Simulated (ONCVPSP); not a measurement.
Run report: La, pseudopotential generation

- system: lanthanum (La, Z = 57), core [Kr] 4d10, reference valence 5s2 5p6 5d1 6s2, valence charge 11.
- method: ONCV potential, LDA (Perdew-Wang 92), scalar-relativistic, made with ONCVPSP 4.0.1

Input:
```
# ATOM AND REFERENCE CONFIGURATION
# atsym  z   nc   nv     iexc    psfile
  La 57.00    9    4  -001012      upf
#
#   n    l    f
    1    0    2.00
    2    0    2.00
    2    1    6.00
    3    0    2.00
    3    1    6.00
    3    2   10.00
    4    0    2.00
    4    1    6.00
    4    2   10.00
    5    0    2.00
    5    1    6.00
    5    2    1.00
    6    0    2.00
#
# PSEUDOPOTENTIAL AND OPTIMIZATION
# lmax
    3
#
#   l,   rc,      ep,       ncon, nbas, qcut
    0    2.15    0.00    4    8    7.10
    1    0.85    0.00    4    9    7.60
    2    2.70    0.00    4    9    4.20
    3    2.90    0.32    4    7    3.50
#
# LOCAL POTENTIAL
# lloc, lpopt,  rc(5),   dvloc0
    4    5    0.70    2.00
#
# VANDERBILT-KLEINMAN-BYLANDER PROJECTORs
# l, nproj, debl
    0    2    2.00
    1    2    3.10
    2    2    1.60
    3    2    2.40
#
# MODEL CORE CHARGE
# icmod, fcfact, rcfact
    3    1.75    1.35
#
# LOG DERIVATIVE ANALYSIS
# epsh1, epsh2, depsh
   -3.00    5.00    0.02
#
# OUTPUT GRID
# rlmax, drl
    6.00    0.01
#
# TEST CONFIGURATIONS
# ncnf
    4
# nvcnf
#   n    l    f
    4
    5    0    2.00
    5    1    6.00
    5    2    1.00
    6    0    1.00
#
    4
    5    0    2.00
    5    1    6.00
    5    2    1.00
    6    0    0.00
#
    4
    5    0    2.00
    5    1    6.00
    5    2    0.00
    6    0    0.00
#
    4
    5    0    2.00
    5    1    6.00
    5    2    1.50
    6    0    1.50
#
```

Run as:
```bash
oncvpsp.x < La.dat > La.out
```

The program's output (extracts):
```
ONCVPSP  (Optimized Norm-Conservinng Vanderbilt PSeudopotential)
scalar-relativistic version 4.0.1

#   n    l    f        energy (Ha)
    1    0    2.00    -1.4226464E+03
    2    0    2.00    -2.2651121E+02
    2    1    6.00    -2.0311545E+02
    3    0    2.00    -4.8431352E+01
    3    1    6.00    -4.0959831E+01
    3    2   10.00    -3.0196320E+01
    4    0    2.00    -9.7672585E+00
    4    1    6.00    -7.3353528E+00
    4    2   10.00    -3.8156782E+00
    5    0    2.00    -1.4358526E+00
    5    1    6.00    -8.2606748E-01
    5    2    1.00    -1.1774910E-01
    6    0    2.00    -1.4012889E-01

Reference configufation results
  iterations    26
  all-electron total energy (Ha)   -8.48687239D+03

Begin loop to  construct optimized pseudo wave functions
and semi-local pseudopoentials for all angular momenta

Calculating optimized projector #   1

 for l=   0

    Fraction of norm inside rc  0.878506
    Optimizing pswf for qcut=   7.11 a_B^-1,  ecut=  25.25 Ha
    Residual kinetic energy error=  2.01D-08 Ha
 ERROR pspot:  first pseudo wave function has node,          program will stop
 ERROR pspot: try changing psp parameters for this l
```

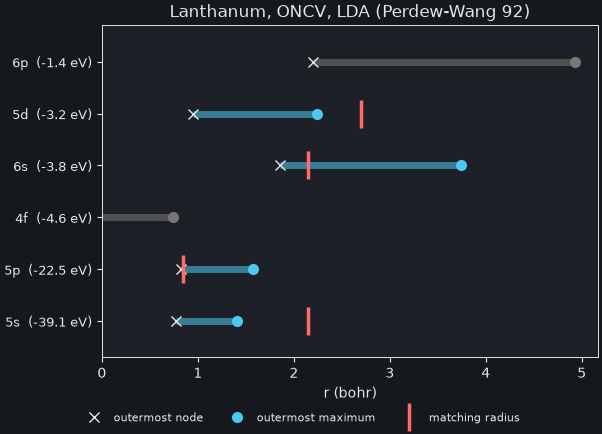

**Figure 1.** Outer shells of the all-electron reference atom: each bar runs from the outermost node (or the nucleus) to the outermost maximum of u(r); the tick is the radius chosen for the pseudo-wave. Shells without a tick have no pseudo-wave of their own. Levels, nodes and maxima are from ld1.x, scalar-relativistic.

- Radii against the shells: 5s: 2.15 bohr, outside the maximum; 5p: 0.85 bohr, between node and maximum; 6s: 2.15 bohr, between node and maximum; 5d: 2.70 bohr, outside the maximum.

Outcome:

| quantity | value |
| --- | --- |
| outcome | ended with an error |
| hardware | 1 CPU thread, shared host |

Diagnosis:

The generator stopped with the message “ERROR pspot: first pseudo wave function has node, program will stop”. In words: the optimised pseudo-wave of the first projector has a node, so the radial equation cannot be inverted for a potential. It was at work on the s channel when it stopped.

Cost: the ONCVPSP run behind this lasted 0.23 s of wall time on one thread (processor not recorded).
